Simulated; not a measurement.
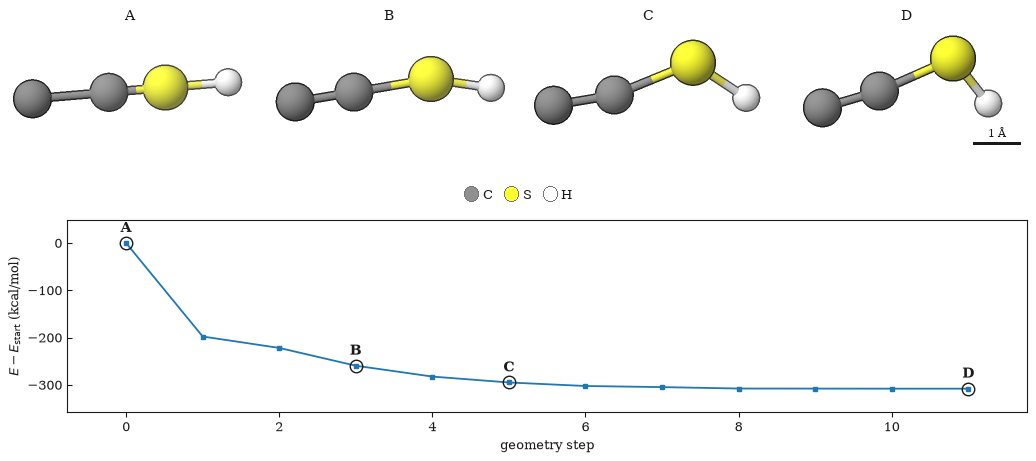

Frames of a relaxation of C₂HS (charge −1), marked on the history of the run. A ball-and-stick model, seen at a tilt.

The calculation used an electronic-structure code, RKS PBE-D4/def2-SVPD. Settings: force threshold 0.03 eV/Å; at most 250 steps.

Question: What happens along the run?

Answer: The largest move after the best rigid fit is that of the S atom, 0.71 Å. By element the largest moves are S 0.71 Å, H 0.60 Å, C 0.37 Å. Near-neighbour distances that change, for instance: C–S 1.225 → 1.716 Å, C–C 1.655 → 1.266 Å, H–S 1.360 → 1.380 Å. Among the angles between lasting bonds that change: C–S–H 180.0° → 102.0°, C–C–S 180.0° → 171.6°. After 11 geometry steps the energy has fallen by 307.9 kcal/mol. Largest force component: 45 eV/Å at the start, 0.0083 eV/Å at the end. Cost: 9 s on 2 threads of AMD EPYC 7R32 (shared host). From step 0 to 3: a C atom moves most (0.31 Å), energy −259.4 kcal/mol. From step 3 to 5: the S atom moves most (0.39 Å), energy −35.5 kcal/mol. From step 5 to 11: the H atom moves most (0.37 Å), energy −13.1 kcal/mol.

```tsv
step	E − E(0), kcal/mol	largest force component, eV/Å
0	0.00	44.5702
1	-197.59	15.7015
2	-221.74	8.8715
3	-259.35	3.9097
4	-282.31	2.5444
5	-294.80	2.6269
6	-302.24	1.0807
7	-304.59	0.9190
8	-307.59	0.6070
9	-307.73	0.2378
10	-307.88	0.1976
11	-307.89	0.0083
```
